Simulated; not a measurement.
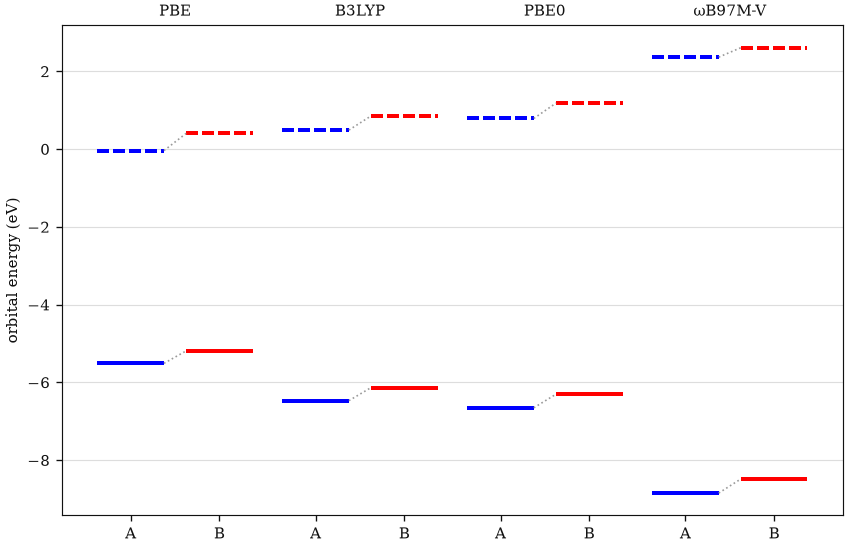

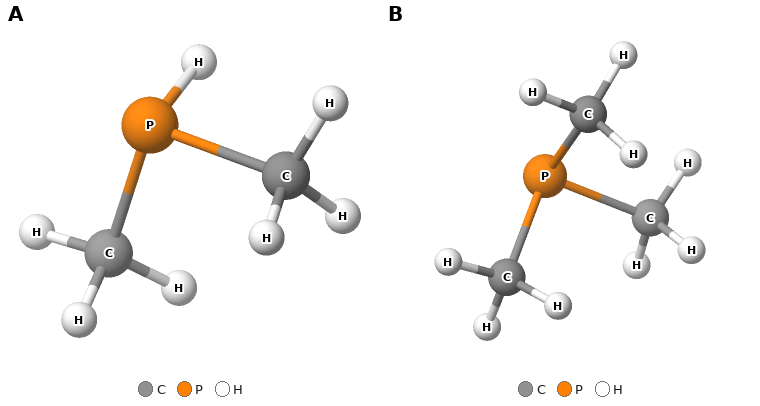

One change: A, C₂H₇P (SMILES CPC), becomes B, C₃H₉P (SMILES CP(C)C). H on P is replaced by CH₃. HOMO (solid) and LUMO (dashed) computed in def2-TZVPP at PBE0-D4/def2-TZVP geometries, both minima by their frequencies, gas phase. Empty levels above zero depend strongly on the basis.

What does the change do to HOMO and LUMO?

Answer. PBE: the HOMO rises by 0.32 eV, the LUMO rises by 0.44 eV, and the separation goes from 5.47 to 5.59 eV. B3LYP: the HOMO rises by 0.34 eV, the LUMO rises by 0.36 eV, and the separation goes from 6.96 to 6.99 eV. PBE0: the HOMO rises by 0.35 eV, the LUMO rises by 0.39 eV, and the separation goes from 7.44 to 7.49 eV. ωB97M-V: the HOMO rises by 0.36 eV, the LUMO rises by 0.24 eV, and the separation goes from 11.21 to 11.09 eV.

Do the functionals agree on the effect?

Answer. They agree on the direction for both levels; the HOMO shift lies between 0.32 and 0.36 eV and the LUMO shift between 0.24 and 0.44 eV, while the separations themselves differ by up to 5.7 eV between functionals.
